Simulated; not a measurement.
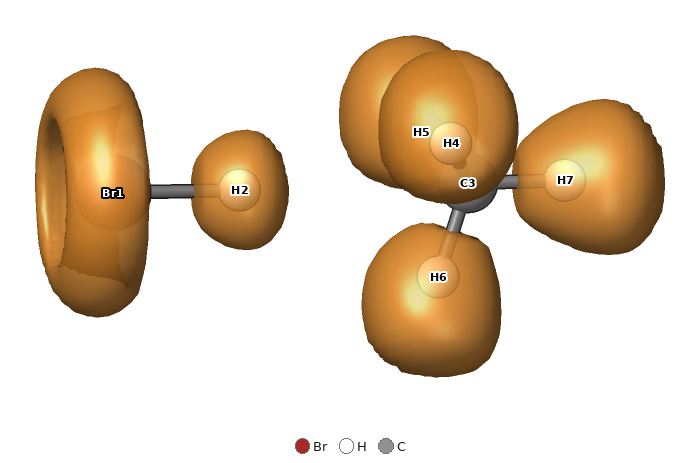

*HBr···CH$_{4}$. Isosurface of the ELF at 0.85 (orange), seen at an oblique angle. Core shells and regions of very low density are left out.*

Geometry: PBE0-D4/def2-TZVP.

Level of theory: RKS PBE0-D4/def2-TZVPPD.

Input file:

```
crystal:
  periodic: [false, false, false]
  atoms:
    - {symbol: Br, position_ang: [-0.122998, 0.432087, -3.030175]}
    - {symbol: H, position_ang: [-0.072882, 0.227746, -1.623669]}
    - {symbol: C, position_ang: [0.038959, -0.131247, 0.925690]}
    - {symbol: H, position_ang: [0.314489, 0.899604, 0.700894]}
    - {symbol: H, position_ang: [0.733969, -0.816682, 0.439674]}
    - {symbol: H, position_ang: [-0.977812, -0.327755, 0.584053]}
    - {symbol: H, position_ang: [0.086276, -0.283753, 2.003434]}
basis:
  gaussian: {orbitals: "def2-TZVPPD.json"}
hamiltonian: {xc: pbe0, dispersion: d4}
output: {orbitals: {seedname: orbitals}}
```

Launched as:

```sh
dft run in.yaml --threads 2 --pin off --events-out ev --progress --plain --max-ram 5222MiB
```

Describe the localisation domains.

Answer. The surface consists of five regions around hydrogen nuclei and one ring or bowl of non-bonding electrons around Br.

Values along some short contacts:
C3···H2 (2.58 Å): the ELF dips to about 0 between them; a non-bonded, intermolecular contact. C–H (1.09 Å): the ELF climbs to about 1 towards the hydrogen, as it does in any bond to H; a covalent bond by its length.

Run time: the PBE0-D4/def2-TZVPPD run behind this (7 atoms in its input) took 2.4 s (wall time) on 2 threads (processor not recorded). The program was a development build.
